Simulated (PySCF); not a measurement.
**C3H8OP2: a tour of settings**

Which settings matter for C3H8OP2 (`CC(=O)P(C)P`)?

The runs use PySCF 2.14.0, with density-fitted response routines of our own; the level of theory stands in each step. All values are computed, except where a source is named. Atoms count from 0, in the outputs and in this text.

## (1) The molecule as given

14 atoms, charge 0, multiplicity 1; geometry from: GFN2-xTB.

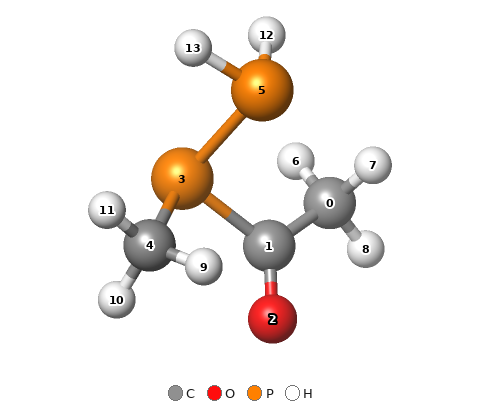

As it starts; carbon grey, oxygen red, phosphorus orange, hydrogen white, atoms numbered.

## (2) Nuclear shieldings: PBE0/pcSseg-1

Job settings and geometry (Å):

```
{"job": {"kind": "nmr", "xc": "PBE0", "basis": "pcSseg-1"}, "charge": 0, "multiplicity": 1}
C      2.128773     0.399198     0.230508
C      1.013666    -0.568129     0.506948
O      1.096649    -1.503806     1.259044
P     -0.542664    -0.278665    -0.469409
C     -1.685271    -1.293869     0.565484
P     -0.970324     1.689104     0.361167
H      2.170800     0.620850    -0.834493
H      1.921014     1.327140     0.766746
H      3.078052    -0.003305     0.577409
H     -1.540525    -1.082232     1.623668
H     -1.467908    -2.343599     0.377031
H     -2.713863    -1.083252     0.275281
H     -0.303006     2.351862    -0.666204
H     -2.186070     1.768228    -0.315322
```

Method: GIAO PBE0/pcSseg-1 NMR shielding, non-relativistic, gas phase.

Command:

```sh
OMP_NUM_THREADS=1 python probes_run.py task.json out
```

The driver reads the jobs from task.json and runs them one after another.

Log:

```text
coarse grid: 12552 points
cycle   1  E = -876.3500741767  dE =  6.384e-01  |g| = 7.802e-01  |ddm| = 3.376e+00
cycle   2  E = -875.8706228238  dE =  4.795e-01  |g| = 1.721e+00  |ddm| = 2.816e+00
cycle   3  E = -876.4691853508  dE = -5.986e-01  |g| = 1.528e-01  |ddm| = 2.338e+00
cycle   4  E = -876.4741363333  dE = -4.951e-03  |g| = 6.549e-02  |ddm| = 1.862e-01
cycle   5  E = -876.4751242730  dE = -9.879e-04  |g| = 1.224e-02  |ddm| = 6.115e-02
cycle   6  E = -876.4751637282  dE = -3.946e-05  |g| = 4.550e-03  |ddm| = 2.086e-02
cycle   7  E = -876.4751683646  dE = -4.636e-06  |g| = 1.084e-03  |ddm| = 5.183e-03
final grid: 111664 points
cycle   8  E = -876.5213924317  dE = -1.454e-05  |g| = 1.248e-02  |ddm| = 3.024e-02
cycle   9  E = -876.5213204593  dE =  7.197e-05  |g| = 2.328e-02  |ddm| = 2.555e-02
cycle  10  E = -876.5214218032  dE = -1.013e-04  |g| = 2.739e-03  |ddm| = 1.836e-02
cycle  11  E = -876.5214235050  dE = -1.702e-06  |g| = 1.608e-04  |ddm| = 2.718e-03
cycle  12  E = -876.5214235100  dE = -4.982e-09  |g| = 9.229e-05  |ddm| = 3.010e-04
cycle  13  E = -876.5214235122  dE = -2.219e-09  |g| = 1.631e-05  |ddm| = 1.155e-04
cycle  14  E = -876.5214235123  dE = -6.662e-11  |g| = 4.085e-06  |ddm| = 2.158e-05
converged SCF energy = -876.5214235123

GIAO shielding tensors (ppm)
atom      isotropic    diamagn.    paramagn.     s11        s22        s33       span
  0 C      153.690     253.662     -99.972    131.518    140.657    188.896     57.377
  1 C      -42.623     255.272    -297.896   -134.389    -88.197     94.716    229.106
  2 O     -403.056     399.560    -802.616  -1124.081   -430.510    345.422   1469.503
  3 P      381.443     969.156    -587.713    247.832    343.082    553.416    305.584
  4 C      175.751     254.019     -78.268    167.686    174.380    185.188     17.502
  5 P      532.357     967.624    -435.267    445.811    556.669    594.591    148.781
  6 H       29.342      30.809      -1.466     25.449     30.079     32.499      7.049
  7 H       29.321      30.174      -0.853     25.191     30.917     31.856      6.665
  8 H       29.631      28.526       1.105     26.003     27.513     35.378      9.375
  9 H       30.309      31.460      -1.151     26.107     28.615     36.205     10.098
 10 H       30.080      30.794      -0.714     25.491     26.647     38.103     12.612
 11 H       31.030      30.679       0.351     26.135     28.692     38.262     12.127
 12 H       28.857      30.654      -1.797     23.987     26.650     35.934     11.946
 13 H       29.313      30.599      -1.286     23.886     27.051     37.003     13.117
```

It took 22 s on 1 thread of Arm Neoverse V1, shared host; peak memory 0.72 GiB.

The references, computed at this level on geometries of the same kind, shield at (ppm): 1H TMS 31.72, 13C TMS 186.9, 17O H2O 336.1, 31P H3PO4 318.4. Their shielding less the atom's gives the shift. The references are single molecules in the gas phase, so shifts against H2O, NH3, PH3, H3PO4 or CFCl3 are not on the usual liquid scales and can be off by tens of ppm. Atoms listed in one row are averaged.

| atoms | environment | σ (ppm) | δ (ppm) | δ scaled to CDCl3 |
| --- | --- | --- | --- | --- |
| C1 | carbonyl carbon | -42.6 | 229.5 | 222.1 |
| C0 | methyl carbon α to a carbonyl | 153.7 | 33.2 | 30.5 |
| C4 | methyl carbon bonded to P | 175.8 | 11.2 | 9.0 |
| H12, H13 | hydrogen on a phosphorus bonded to P | 29.09 | 2.63 | – |
| H6, H7, H8 | hydrogen on a methyl carbon α to a carbonyl | 29.43 | 2.29 | 2.26 |
| H9, H10, H11 | hydrogen on a methyl carbon bonded to P | 30.47 | 1.24 | 1.28 |
| O2 | carbonyl oxygen | -403.1 | 739.1 | – |
| P3 | phosphorus bonded to 2 C, P | 381.4 | -63.1 | – |
| P5 | phosphorus bonded to P, 2 H | 532.4 | -214.0 | – |

The scaled column applies a straight-line fit of computed shieldings to shifts measured in CDCl3 (root-mean-square error 0.16 ppm for H, 1.9 ppm for C).

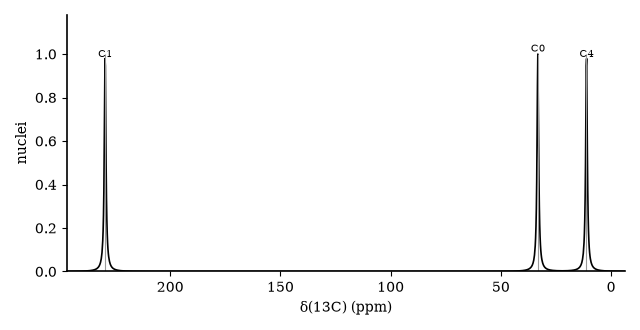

13C lines at the computed shifts, without couplings. Lines are broadened to a width of 0.87 ppm (Lorentzian).

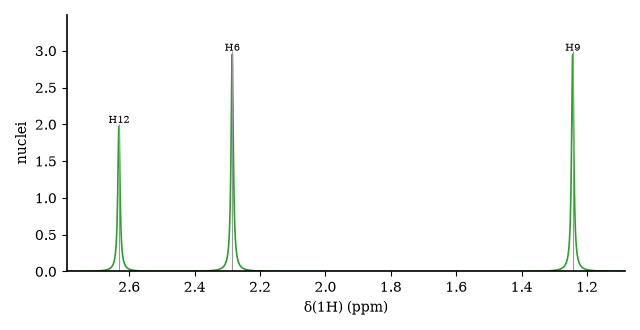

1H lines at the computed shifts, without couplings. Lines are broadened to a width of 0.01 ppm (Lorentzian).

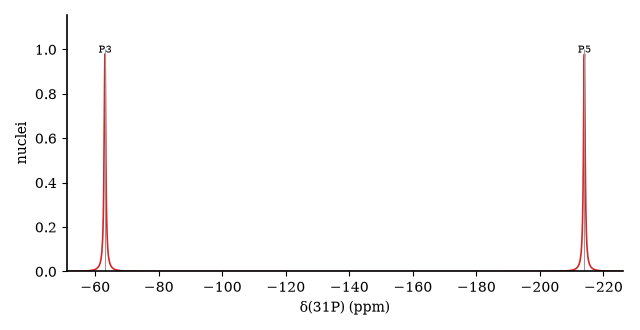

31P lines at the computed shifts, without couplings. Lines are broadened to a width of 0.60 ppm (Lorentzian).

The run also stored atomic charges by several schemes (e):

| atoms | Mulliken | IAO | Hirshfeld | ESP fit |
| --- | --- | --- | --- | --- |
| C0 | -0.27 | -0.48 | -0.13 | -0.82 |
| C1 | 0.02 | 0.22 | 0.11 | 0.86 |
| O2 | -0.34 | -0.40 | -0.22 | -0.50 |
| P3 | 0.03 | 0.28 | 0.09 | -0.35 |
| C4 | -0.46 | -0.60 | -0.17 | -0.15 |
| P5 | -0.04 | 0.00 | 0.04 | -0.31 |

Hirshfeld charges:

C0 -0.13; C1 0.11; O2 -0.22; P3 0.09; C4 -0.17; P5 0.04; H6 0.05; H7 0.05; H8 0.06; H9 0.04; H10 0.05; H11 0.04; H12 -0.01; H13 -0.01

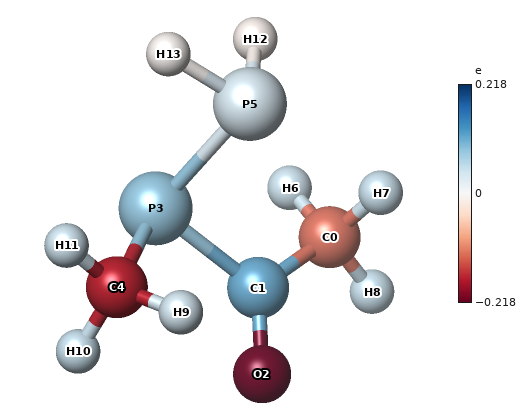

Hirshfeld charges, as colours on the atoms.

Mayer bond orders: C0–C1 0.98, C1–O2 1.97, C1–P3 0.88, P3–C4 0.99, P3–P5 0.98.

Orbitals, density, ELF and potential are computed afterwards from the orbital file.

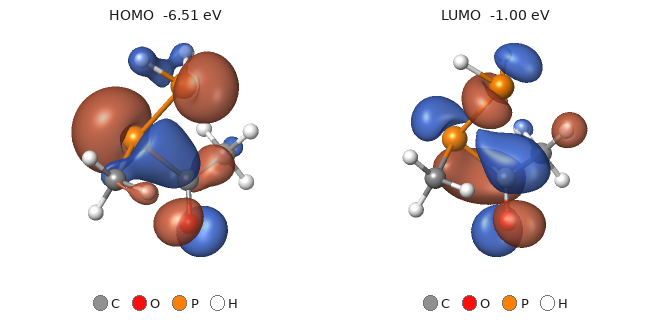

PBE0/pcSseg-1 orbitals near the gap, drawn at the value that encloses 70 % of each; the two colours are the two signs.

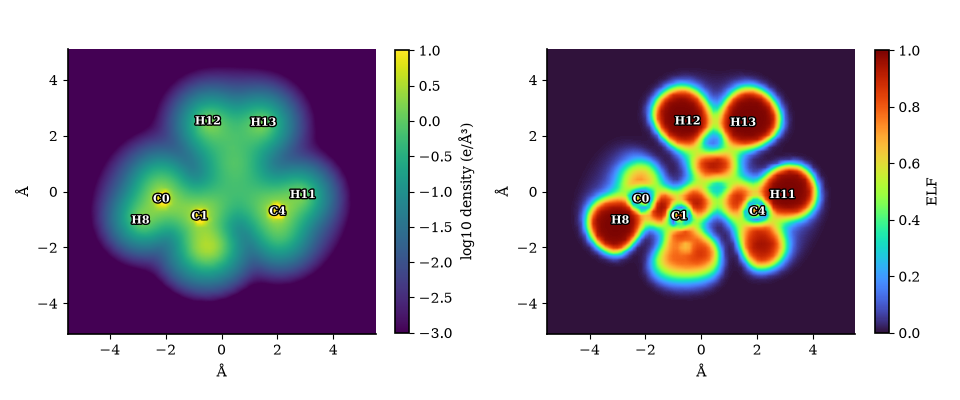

Density (left) and ELF (right) in a plane through or near 7 of the atoms.

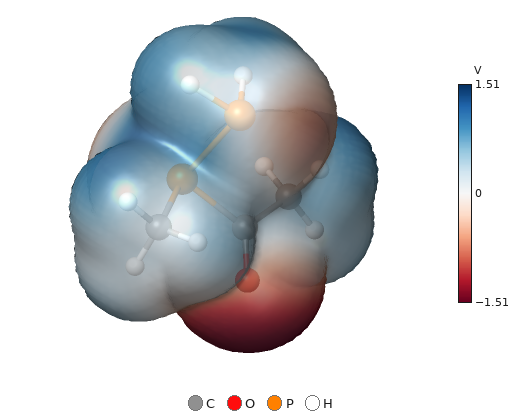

The potential that a unit positive charge feels on the 0.002 e/bohr³ surface, from -1.51 V near O2 to 1.02 V near H6.

## (3) TDDFT and polarisability: PBE0/def2-SVPD

Same as in step 2 but for these lines:

```diff
@@ -1,2 +1,2 @@
-{"job": {"kind": "nmr", "xc": "PBE0", "basis": "pcSseg-1"}, "charge": 0, "multiplicity": 1}
+{"job": {"kind": "uv", "xc": "PBE0", "basis": "def2-SVPD", "nstates": 6, "ntriplets": 2}, "charge": 0, "multiplicity": 1}
 C      2.128773     0.399198     0.230508
```

With the program's defaults for keys left out, this is: TDDFT PBE0/def2-SVPD, vertical, gas phase, core orbitals frozen in the response.

Log:

```text
coarse grid: 12552 points
cycle   1  E = -876.0109885928  dE =  5.906e-01  |g| = 7.415e-01  |ddm| = 4.799e+00
cycle   2  E = -875.5430061980  dE =  4.680e-01  |g| = 1.677e+00  |ddm| = 2.540e+00
cycle   3  E = -876.1246443405  dE = -5.816e-01  |g| = 1.407e-01  |ddm| = 2.022e+00
cycle   4  E = -876.1290205317  dE = -4.376e-03  |g| = 5.971e-02  |ddm| = 2.595e-01
cycle   5  E = -876.1298782411  dE = -8.577e-04  |g| = 1.125e-02  |ddm| = 8.696e-02
cycle   6  E = -876.1299142594  dE = -3.602e-05  |g| = 3.913e-03  |ddm| = 2.937e-02
cycle   7  E = -876.1299181980  dE = -3.939e-06  |g| = 1.013e-03  |ddm| = 6.879e-03
final grid: 111664 points
cycle   8  E = -876.2363488262  dE = -2.033e-05  |g| = 1.163e-02  |ddm| = 1.166e-01
cycle   9  E = -876.2362868947  dE =  6.193e-05  |g| = 2.130e-02  |ddm| = 3.145e-02
cycle  10  E = -876.2363757952  dE = -8.890e-05  |g| = 2.728e-03  |ddm| = 1.935e-02
cycle  11  E = -876.2363775678  dE = -1.773e-06  |g| = 1.809e-04  |ddm| = 3.653e-03
cycle  12  E = -876.2363775759  dE = -8.062e-09  |g| = 9.461e-05  |ddm| = 5.657e-04
cycle  13  E = -876.2363775785  dE = -2.596e-09  |g| = 1.977e-05  |ddm| = 2.084e-04
cycle  14  E = -876.2363775786  dE = -9.959e-11  |g| = 5.017e-06  |ddm| = 4.316e-05
converged SCF energy = -876.2363775786

Static polarisability (au): isotropic 93.293, principal 76.448 97.812 105.620

Singlet excitations
state   eV       nm        f      main configurations
  1   3.7728    328.6   0.00833   H->L 0.79, H-1->L 0.18
  2   4.9091    252.6   0.04776   H-1->L 0.74, H->L 0.18
  3   5.2919    234.3   0.04709   H->L+1 0.96
  4   5.8016    213.7   0.04970   H->L+2 0.92
  5   5.9598    208.0   0.00944   H->L+3 0.85, H->L+4 0.08
  6   5.9982    206.7   0.00763   H->L+4 0.88

Triplet excitations (Tamm-Dancoff, eV): 3.1541 4.1652
```

Run time: 28 s. Hardware: 1 thread of Arm Neoverse V1, shared host; peak memory 0.81 GiB.

The orbitals next to the gap, with their largest atomic shares:

| orbital | eV | atoms |
| --- | --- | --- |
| HOMO−3 | -9.58 | P5 27 %, C4 22 %, P3 21 % |
| HOMO−2 | -9.03 | P5 40 %, P3 25 %, C4 10 % |
| HOMO−1 | -7.55 | O2 35 %, P3 20 %, P5 19 % |
| HOMO | -6.49 | P3 39 %, P5 19 %, O2 19 % |
| LUMO | -1.11 | C1 32 %, O2 28 %, P3 12 % |
| LUMO+1 | -0.05 | P5 31 %, P3 24 %, C1 8 % |
| LUMO+2 | 0.51 | P5 35 %, H12 14 %, C4 12 % |

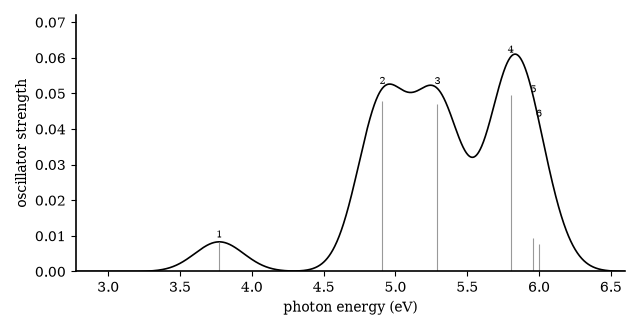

Absorption spectrum from the 6 singlet states computed; above the last one it falls off for lack of states. Lines are broadened to a width of 0.40 eV (Gaussian).

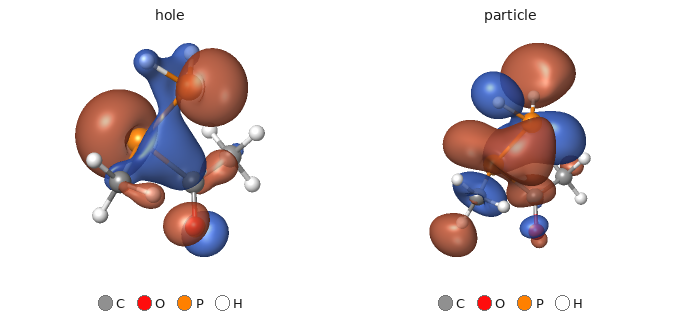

Leading natural transition orbitals of singlet state 4: the electron leaves the hole (left) for the particle orbital (right).

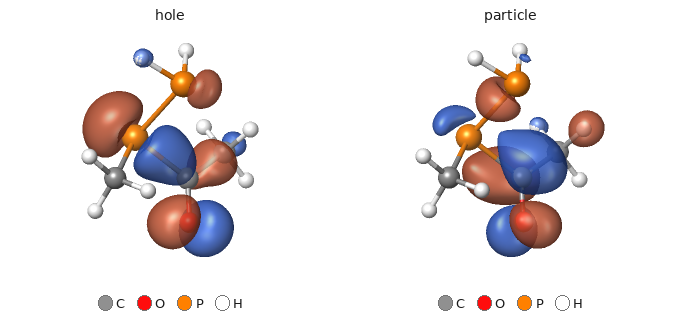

Leading natural transition orbitals of singlet state 1: the electron leaves the hole (left) for the particle orbital (right).

Ground-state properties from the same run:

| property | computed |
| --- | --- |
| dipole moment (D) | 2.13 |
| polarisability (Å³) | 13.82 |
| HOMO–LUMO gap (eV) | 5.38 |
| −ε(HOMO) (eV) | 6.49 |

## (4) Shielding tensors: wB97X-D/pcSseg-1

Same as in step 3 but for these lines:

```diff
@@ -1,2 +1,2 @@
-{"job": {"kind": "uv", "xc": "PBE0", "basis": "def2-SVPD", "nstates": 6, "ntriplets": 2}, "charge": 0, "multiplicity": 1}
+{"job": {"kind": "nmr", "xc": "wB97X-D", "basis": "pcSseg-1", "pop": true}, "charge": 0, "multiplicity": 1}
 C      2.128773     0.399198     0.230508
```

Level: GIAO wB97X-D/pcSseg-1 NMR shielding, non-relativistic, gas phase.

Log:

```text
coarse grid: 12552 points
cycle   1  E = -876.7381265225  dE =  7.545e-01  |g| = 8.296e-01  |ddm| = 3.317e+00
cycle   2  E = -876.5362198031  dE =  2.019e-01  |g| = 1.376e+00  |ddm| = 1.923e+00
cycle   3  E = -876.8811906117  dE = -3.450e-01  |g| = 5.587e-02  |ddm| = 1.310e+00
cycle   4  E = -876.8820902728  dE = -8.997e-04  |g| = 3.059e-02  |ddm| = 8.592e-02
cycle   5  E = -876.8823460269  dE = -2.558e-04  |g| = 7.513e-03  |ddm| = 3.755e-02
cycle   6  E = -876.8823729714  dE = -2.694e-05  |g| = 2.215e-03  |ddm| = 1.872e-02
cycle   7  E = -876.8823764015  dE = -3.430e-06  |g| = 8.822e-04  |ddm| = 8.311e-03
final grid: 111664 points
cycle   8  E = -876.9341483766  dE = -1.383e-04  |g| = 3.666e-03  |ddm| = 3.566e-02
cycle   9  E = -876.9341520160  dE = -3.639e-06  |g| = 2.142e-03  |ddm| = 8.743e-03
cycle  10  E = -876.9341531170  dE = -1.101e-06  |g| = 6.405e-04  |ddm| = 2.760e-03
cycle  11  E = -876.9341532002  dE = -8.321e-08  |g| = 4.963e-04  |ddm| = 9.589e-04
cycle  12  E = -876.9341532456  dE = -4.533e-08  |g| = 6.477e-05  |ddm| = 5.851e-04
cycle  13  E = -876.9341532479  dE = -2.292e-09  |g| = 2.773e-05  |ddm| = 1.956e-04
cycle  14  E = -876.9341532482  dE = -3.834e-10  |g| = 8.349e-06  |ddm| = 7.765e-05
converged SCF energy = -876.9341532482

GIAO shielding tensors (ppm)
atom      isotropic    diamagn.    paramagn.     s11        s22        s33       span
  0 C      153.282     253.388    -100.107    131.017    140.193    188.635     57.618
  1 C      -44.141     255.755    -299.897   -136.392    -92.745     96.713    233.106
  2 O     -404.761     400.571    -805.332  -1133.454   -433.133    352.304   1485.758
  3 P      376.543     969.459    -592.916    239.768    338.226    551.635    311.868
  4 C      176.102     254.106     -78.004    168.249    175.278    184.779     16.530
  5 P      530.410     967.841    -437.431    446.320    555.928    588.982    142.662
  6 H       29.481      30.987      -1.506     25.624     30.241     32.579      6.955
  7 H       29.483      30.387      -0.903     25.394     31.068     31.987      6.593
  8 H       29.708      28.531       1.176     25.995     27.649     35.479      9.484
  9 H       30.451      31.728      -1.277     26.282     28.757     36.313     10.031
 10 H       30.206      30.898      -0.692     25.645     26.780     38.192     12.547
 11 H       31.164      30.787       0.377     26.267     28.837     38.389     12.122
 12 H       29.032      31.001      -1.969     24.143     26.839     36.115     11.972
 13 H       29.498      30.843      -1.345     24.134     27.239     37.120     12.986
```

Wall time 21 s (1 thread of Arm Neoverse V1, shared host); peak memory 0.78 GiB.

This run: δ C1 231.2, C0 33.8, C4 11.0, O2 739.5, H12 2.57, H6 2.27 ppm (means over like atoms).

## (5) Nuclear shieldings: X3LYP/pcSseg-1 in chloroform

Same as in step 4 but for these lines:

```diff
@@ -1,2 +1,2 @@
-{"job": {"kind": "nmr", "xc": "wB97X-D", "basis": "pcSseg-1", "pop": true}, "charge": 0, "multiplicity": 1}
+{"job": {"kind": "nmr", "xc": "X3LYP", "basis": "pcSseg-1", "solvent": "chloroform", "pop": true, "scf": {"conv": 1e-06}}, "charge": 0, "multiplicity": 1}
 C      2.128773     0.399198     0.230508
```

With the program's defaults for keys left out, this is: GIAO X3LYP/pcSseg-1 NMR shielding, non-relativistic, IEF-PCM chloroform.

Log:

```text
final grid: 111664 points
cycle   1  E = -876.7429681390  dE =  6.156e-01  |g| = 8.229e-01  |ddm| = 3.367e+00
cycle   2  E = -876.2984974229  dE =  4.445e-01  |g| = 1.700e+00  |ddm| = 2.542e+00
cycle   3  E = -876.8688952256  dE = -5.704e-01  |g| = 1.729e-01  |ddm| = 2.058e+00
cycle   4  E = -876.8751810868  dE = -6.286e-03  |g| = 6.524e-02  |ddm| = 1.867e-01
cycle   5  E = -876.8761803809  dE = -9.993e-04  |g| = 1.159e-02  |ddm| = 5.555e-02
cycle   6  E = -876.8762156552  dE = -3.527e-05  |g| = 4.144e-03  |ddm| = 1.867e-02
cycle   7  E = -876.8762192432  dE = -3.588e-06  |g| = 9.420e-04  |ddm| = 4.339e-03
cycle   8  E = -876.8762194238  dE = -1.807e-07  |g| = 3.466e-04  |ddm| = 1.258e-03
converged SCF energy = -876.8762194238

GIAO shielding tensors (ppm)
atom      isotropic    diamagn.    paramagn.     s11        s22        s33       span
  0 C      148.220     252.563    -104.343    125.274    134.323    185.062     59.788
  1 C      -56.204     255.305    -311.510   -155.510   -103.479     90.377    245.887
  2 O     -368.672     402.050    -770.722  -1047.839   -401.992    343.815   1391.654
  3 P      350.883     969.648    -618.765    215.769    315.462    521.417    305.649
  4 C      170.597     253.008     -82.411    162.333    168.453    181.005     18.672
  5 P      510.000     967.928    -457.928    423.329    529.196    577.473    154.144
  6 H       29.217      30.839      -1.622     25.395     29.964     32.292      6.897
  7 H       29.252      30.208      -0.955     25.240     30.808     31.709      6.469
  8 H       29.785      28.376       1.410     26.293     27.777     35.286      8.993
  9 H       30.473      31.861      -1.388     26.542     28.835     36.042      9.500
 10 H       30.244      30.988      -0.744     25.859     26.956     37.916     12.056
 11 H       30.939      30.613       0.326     26.188     28.719     37.909     11.721
 12 H       28.827      30.963      -2.137     24.052     26.667     35.762     11.710
 13 H       29.301      30.728      -1.427     23.984     27.097     36.822     12.838
```

It took 17 s on 1 thread of Arm Neoverse V1, shared host; peak memory 0.91 GiB.

This run: σ C1 -56.2, C0 148.2, C4 170.6, O2 -368.7, H12 29.06, H6 29.42 ppm (means over like atoms).

(Part 1 of 2 ends here.)
